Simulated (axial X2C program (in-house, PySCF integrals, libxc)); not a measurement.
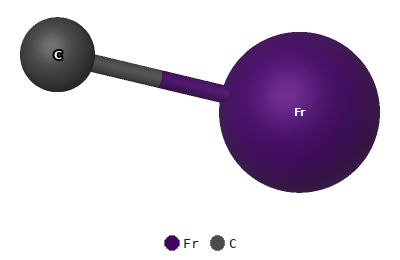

Figure 1. The molecule at the reference distance of 2.924 Å.

## Relativistic diatomic calculation for FrC⁻

FrC⁻. The reference is closed-shell FrC⁻; the roots are vertical excitation energies. The distance is the PBE0 minimum at charge −1. Computed at this level: EOM-EE-CCSD, two-component X2C with atomic mean-field Coulomb and Gaunt terms, Fr dyall-acv3z, C dyall-av3z (cores contracted) (axial X2C program (in-house, PySCF integrals, libxc)).

The input:
```
{"zs": [87, 6], "q": -1, "bas": ["dyall-acv3z", "dyall-av3z"], "r0": 2.85, "eom": "ee", "thr": -2.0, "nmax": 88}
```

The line is the task of a batch: nuclear charges, charge, bases, a first guess of the distance and further settings. This report covers the levels named above. The log is that of the reference distance 2.924 Å.

Launched within a batch (the task file carries these settings):
```bash
python <driver script> task.json out
```

The program's output:
```
two-component X2C + atomic mean field  HF
basis functions 248  fitting functions 1266  grid points 5085
iter        total energy     max residual
   1     -24309.865378790     1.22e+01
   2     -24311.026885540     8.26e+00
   3     -24311.353617548     9.38e-01
   4     -24311.608134589     5.67e-01
   5     -24311.635119214     2.37e-01
   6     -24311.639657845     1.04e-01
   7     -24311.640918000     1.20e-01
   8     -24311.642243574     6.67e-02
   9     -24311.642897184     2.44e-02
  10     -24311.643125553     1.33e-02
  11     -24311.643287530     1.86e-02
  12     -24311.643426614     1.22e-02
  13     -24311.643714513     1.36e-02
  14     -24311.644198778     2.05e-02
  15     -24311.644655702     3.36e-02
  16     -24311.645139518     1.98e-02
  17     -24311.645378309     5.03e-03
  18     -24311.645444050     5.93e-03
  19     -24311.645485157     3.74e-03
  20     -24311.645496184     3.29e-03
  21     -24311.645501780     1.03e-03
  22     -24311.645504614     8.66e-04
  23     -24311.645506878     9.18e-04
  24     -24311.645508471     3.79e-04
  25     -24311.645509267     3.91e-04
  26     -24311.645509537     3.53e-04
  27     -24311.645509635     8.83e-05
  28     -24311.645509685     1.02e-04
  29     -24311.645509711     7.05e-05
  30     -24311.645509722     3.37e-05
  31     -24311.645509727     2.75e-05
  32     -24311.645509728     2.42e-05
  33     -24311.645509728     1.66e-05
  34     -24311.645509729     1.77e-05
  35     -24311.645509729     1.25e-05
  36     -24311.645509729     7.47e-06
  37     -24311.645509729     2.07e-06
  38     -24311.645509729     1.83e-06
converged
one-electron -33293.01196890  Coulomb 9349.26473171  exact exchange -437.39374606  xc functional 0.00000000  nuclear repulsion 94.47007664  atomic mean-field constant -24.97460312
correlated 14  virtual 320  natural virtual 88  E(MP2) -0.285580981  MP2 remainder -0.051479423
iter   CCSD correlation   residual
   1     -0.252256078   3.86e-01
   2     -0.266018850   3.42e-01
   3     -0.281142849   1.76e-01
   4     -0.287498970   1.31e-01
   5     -0.292413370   8.67e-02
   6     -0.294416624   6.45e-02
   7     -0.295424146   4.95e-02
   8     -0.297394959   3.62e-02
   9     -0.298398722   2.71e-02
  10     -0.299586592   1.91e-02
  11     -0.300252051   1.24e-02
  12     -0.300458001   8.81e-03
  13     -0.300692097   6.51e-03
  14     -0.300665155   4.74e-03
  15     -0.300730395   2.97e-03
  16     -0.300782286   2.00e-03
  17     -0.300793303   1.32e-03
  18     -0.300833963   9.51e-04
  19     -0.300858112   5.95e-04
  20     -0.300867224   4.44e-04
  21     -0.300872037   3.18e-04
  22     -0.300873403   2.59e-04
  23     -0.300866742   2.33e-04
  24     -0.300860033   1.80e-04
  25     -0.300854637   1.50e-04
  26     -0.300847376   9.80e-05
  27     -0.300845534   5.22e-05
  28     -0.300846076   3.53e-05
  29     -0.300845769   2.58e-05
  30     -0.300846138   2.01e-05
  31     -0.300846701   1.27e-05
  32     -0.300846662   8.50e-06
  33     -0.300846721   6.67e-06
  34     -0.300846816   5.12e-06
  35     -0.300846696   3.88e-06
  36     -0.300846601   2.33e-06
  37     -0.300846618   1.77e-06
(T) -0.050289996312865515  T1 0.2331  D1 0.6003  max T2 0.319
EOM-EE-CCSD roots
2*Omega      energy/Eh   energy/eV  one-particle weight
    0      -0.00866724     -0.2358      0.887
    0       0.02189557      0.5958      0.684
    0       0.02194105      0.5970      0.682
    0       0.02267222      0.6169      0.673
    0       0.02270245      0.6178      0.652
    2      -0.02225082     -0.6055      0.933
    2       0.01882941      0.5124      0.729  not converged
    2       0.02208901      0.6011      0.676  not converged
    2       0.02242595      0.6102      0.670  not converged
    4       0.02221331      0.6045      0.682
    4       0.03167383      0.8619      0.707
    4       0.03433462      0.9343      0.605
    6       0.05831903      1.5869      0.681
```

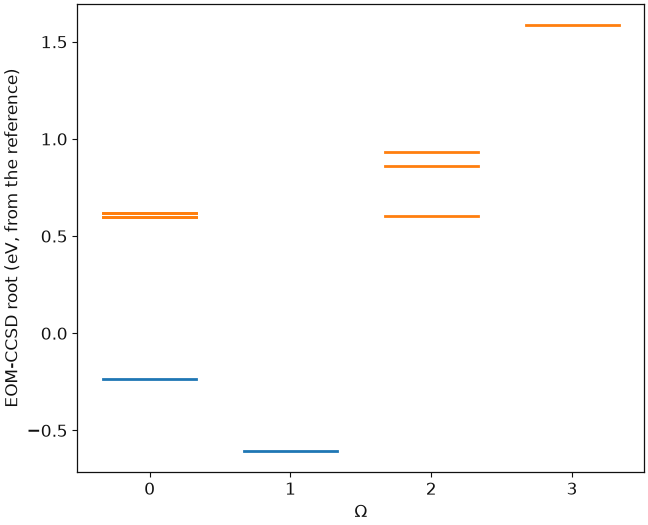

Figure 2. EOM-CCSD roots by Ω at 2.92 Å; roots whose one-particle weight is under 0.8 have the second colour. The lowest has Ω = 1 and lies at −0.605 eV, with one-particle weight 0.93. 8 of the 10 roots are less well described at this level.

Results in brief:

- outcome: converged
- HF energy of the reference FrC⁻: −24311.64551 hartree
- MP2 energy of the reference FrC⁻: −24311.93109 hartree
- CCSD energy of the reference FrC⁻ (with the MP2 share of the virtual spinors left out of the coupled-cluster step): −24311.99784 hartree
- CCSD(T) energy of the reference FrC⁻: −24312.04813 hartree
- T1 diagnostic (spinor form; for a closed shell √2 times the usual value): 0.233
- hardware: 1 thread of Arm Neoverse V1, 24 GiB of memory available, shared host
- wall time: 77 s
- peak memory: 0.92 GiB

Remarks:

Limits: some roots did not converge.
